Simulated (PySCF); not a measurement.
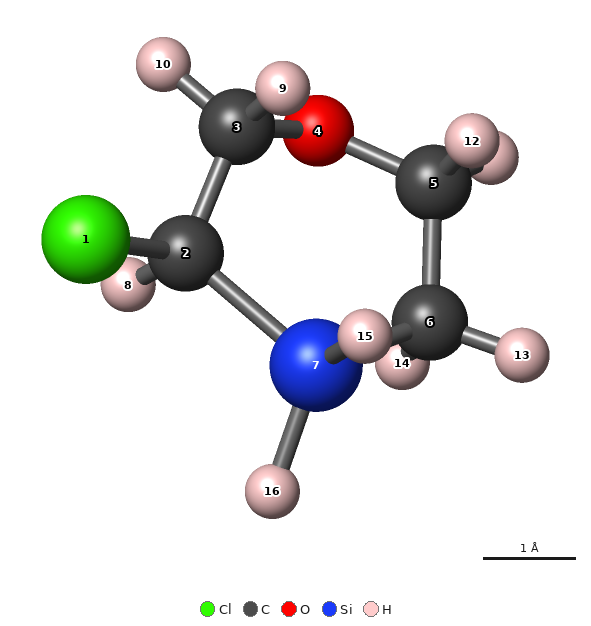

The structure as given in the input (ball-and-stick view, seen at a tilt; atoms are numbered from 1 in the order of the input).

Run report: C4H9ClOSi, excited-state calculation

System: C4H9ClOSi.
Method: TDDFT HF/def2-SVPD, vertical, gas phase, core orbitals frozen in the response (PySCF 2.14.0).

The geometry comes from this level: GFN2-xTB. It belongs to a series of runs on one base structure; here: HF/def2-SVPD; 6 states; aux def2-qzvpp-jkfit; guess huckel.

**Input file**
```
{"job": {"kind": "uv", "xc": "HF", "basis": "def2-SVPD", "nstates": 6, "ntriplets": 0, "tda": false, "scf": {"aux": "def2-qzvpp-jkfit", "guess": "huckel"}}, "charge": 0, "multiplicity": 1}
Cl    -3.065147    -0.214559     0.464120
C     -1.476222     0.147230    -0.268164
C     -0.784880     1.225888     0.563795
O      0.485903     1.548557     0.059622
C      1.478235     0.572880     0.287543
C      1.328801    -0.668879    -0.596266
Si    -0.395919    -1.431172    -0.341791
H     -1.689171     0.547545    -1.260783
H     -0.710100     0.889065     1.609210
H     -1.356794     2.158728     0.539660
H      2.422554     1.082179     0.074497
H      1.473540     0.278503     1.348168
H      2.128524    -1.368434    -0.359093
H      1.461128    -0.367398    -1.635903
H     -0.485619    -2.109006     0.954071
H     -0.822432    -2.282182    -1.450096
```

The first line tells a small driver script what to run in PySCF; the rest is the geometry in Å.

Hardware: 1 CPU thread, shared host.

Run as:
```bash
OMP_NUM_THREADS=1 python <driver script> task.json out
```

**Log**
```
final grid: 128064 points
cycle   1  E = -978.7899626927  dE = -2.319e+00  |g| = 1.893e+00  |ddm| = 7.172e+00
cycle   2  E = -979.2498285974  dE = -4.599e-01  |g| = 1.230e+00  |ddm| = 5.497e+00
cycle   3  E = -979.6067130411  dE = -3.569e-01  |g| = 9.026e-02  |ddm| = 1.881e+00
cycle   4  E = -979.6098711975  dE = -3.158e-03  |g| = 3.111e-02  |ddm| = 3.622e-01
cycle   5  E = -979.6101582141  dE = -2.870e-04  |g| = 6.593e-03  |ddm| = 7.484e-02
cycle   6  E = -979.6101779860  dE = -1.977e-05  |g| = 1.660e-03  |ddm| = 2.709e-02
cycle   7  E = -979.6101791639  dE = -1.178e-06  |g| = 5.873e-04  |ddm| = 5.916e-03
cycle   8  E = -979.6101793486  dE = -1.847e-07  |g| = 1.944e-04  |ddm| = 2.077e-03
cycle   9  E = -979.6101793753  dE = -2.669e-08  |g| = 5.804e-05  |ddm| = 9.564e-04
cycle  10  E = -979.6101793783  dE = -3.049e-09  |g| = 2.018e-05  |ddm| = 3.532e-04
cycle  11  E = -979.6101793787  dE = -3.602e-10  |g| = 6.629e-06  |ddm| = 1.120e-04
converged SCF energy = -979.6101793787

Static polarisability (au): isotropic 83.117, principal 70.529 81.261 97.563

Singlet excitations
state   eV       nm        f      main configurations
  1   7.7544    159.9   0.01985   H->L+1 0.27, H->L+15 0.19, H->L+4 0.08
  2   8.3850    147.9   0.00228   H-1->L+1 0.14, H-2->L+1 0.14, H-2->L+15 0.10
  3   8.7768    141.3   0.00445   H->L+2 0.47, H->L+3 0.16, H->L+1 0.10
  4   9.0716    136.7   0.02111   H->L 0.47
  5   9.2146    134.6   0.05706   H-1->L 0.35, H-1->L+2 0.12
  6   9.4296    131.5   0.05831   H-1->L+2 0.33
```

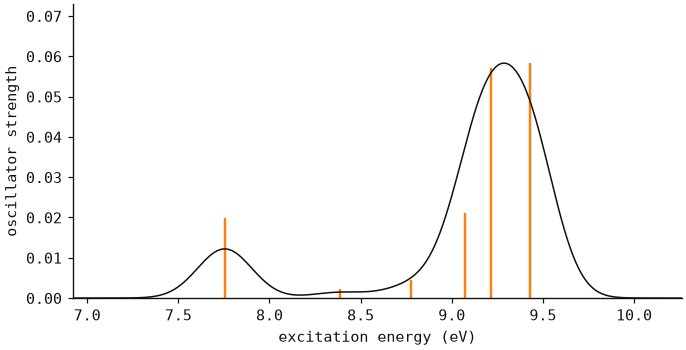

Computed excitations as sticks (degenerate states added up, dark ones marked on the axis), with a Gaussian envelope of 0.35 eV full width at half maximum, scaled to the tallest. Of the 6 states the lowest lies at 7.75 eV (f = 0.020); the strongest line is at 9.43 eV, or 131 nm (f = 0.058).

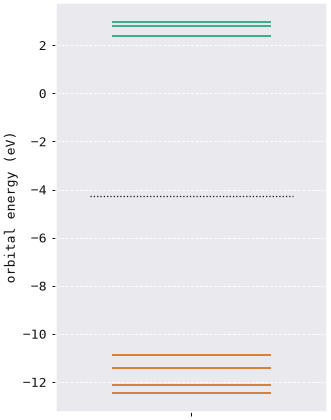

Orbital energies near the frontier; the dotted line parts filled from empty levels, and levels within 0.02 eV of each other stand side by side. Highest filled −10.89 eV, lowest empty 2.38 eV, 13.27 eV apart.

**Results in brief**

```csv
quantity,value
outcome,converged
total energy,−979.610179 hartree
HOMO,−10.89 eV
LUMO,2.38 eV
dipole moment,2.38 D
mean polarisability,83.12 a.u.
lowest excitation,7.75 eV
wall time,13 s
peak memory,0.85 GiB
```

Settings chosen away from the usual ones: HF/def2-SVPD; 6 states; aux def2-qzvpp-jkfit; guess huckel.

Hardware used: one thread of Arm Neoverse V1. The machine was shared with other jobs.
